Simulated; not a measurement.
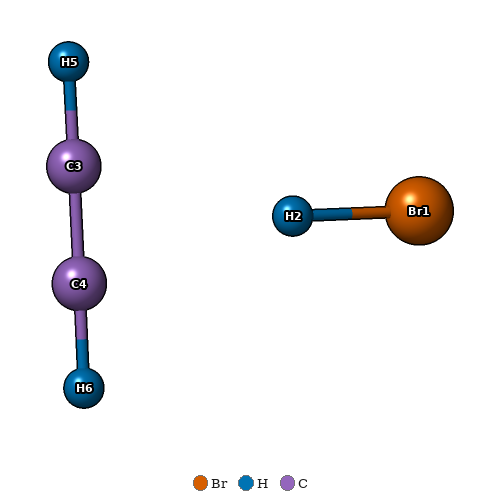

The system is the pair BrH···C₂H₂; the picture shows the reference structure. The turn is about an axis along (0.99, 0.15, 0.04) in the frame of the relaxed pair, normal to the line between the partners. First axis: distance C4···Br1. Second axis: turn of Br1, H2 about its own atom Br1. Grid: 9 × 8 points. Points are written as (first, second). All energies are given in cm⁻¹ relative to the two partners far apart, frozen as in the relaxed pair, each in its own basis (no counterpoise correction). Energies and slopes of some neighbouring points disagree (a jump in structure or state, or too coarse a mesh). Theory: RKS BHLYP-D4/def2-TZVPD.

Its coordinates:

| atom | x (Å) | y (Å) | z (Å) |
| --- | --- | --- | --- |
| Br | 0.2624 | -1.0309 | -2.5920 |
| H | 0.1295 | -0.5084 | -1.2788 |
| C | -0.1692 | 0.9292 | 0.7421 |
| C | -0.0263 | -0.1610 | 1.1896 |
| H | -0.2971 | 1.9013 | 0.3479 |
| H | 0.1007 | -1.1301 | 1.5914 |

Range: distance C4···Br1 from 3.269 to 4.669 Å; turn of Br1, H2 about its own atom Br1 from −180 to 135°.

What will the energy surface look like?

Answer. The lowest grid point is at (3.994 Å, 0°), −965 cm⁻¹ from the two partners far apart, frozen as in the relaxed pair, each in its own basis (no counterpoise correction). Some other grid points that lie below all their computed neighbours, which need not make them true minima: (3.623 Å, −180°) (462 cm⁻¹ higher). The highest grid point, (3.269 Å, 90°), lies 2283 cm⁻¹ above the lowest.

| second ↓, first → | 3.269 | 3.345 | 3.470 | 3.623 | 3.799 | 3.994 | 4.204 | 4.430 | 4.669 |
| --- | --- | --- | --- | --- | --- | --- | --- | --- | --- |
| 135 | 510 | 317 | 95 | −61 | −141 | −160 | −145 | −114 | −81 |
| 90 | 1318 | 1000 | 618 | 320 | 127 | 25 | −17 | −25 | −19 |
| 45 | 1302 | 892 | 406 | 39 | −182 | −280 | −296 | −268 | −224 |
| 0 | 819 | 258 | −369 | −783 | −964 | −965 | −862 | −715 | −566 |
| −45 | 1179 | 785 | 327 | −7 | −196 | −268 | −267 | −228 | −179 |
| −90 | 1291 | 979 | 604 | 312 | 125 | 26 | −12 | −19 | −11 |
| −135 | 643 | 416 | 154 | −32 | −133 | −166 | −157 | −128 | −96 |
| −180 | −338 | −419 | −489 | −504 | −468 | −400 | −321 | −245 | −181 |

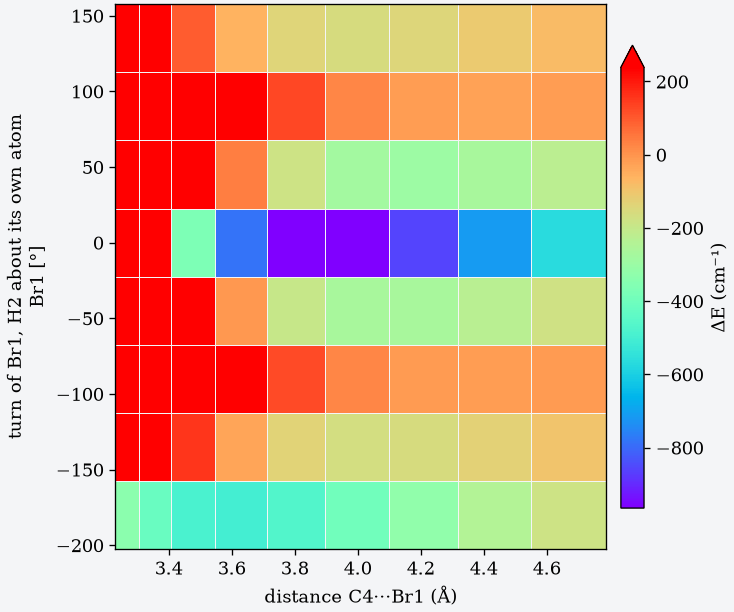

In the figure: one coloured cell a grid point, one colour for all values above the top of the scale.

Each point was launched as `dft run input.yaml --threads 1 --pin off --max-ram 2560MiB --backend cpu --events-out ev --progress --plain --runs-dir out`. The whole map (72 points run) took 8.8 min on 1 thread of Arm Neoverse V1 (shared host).
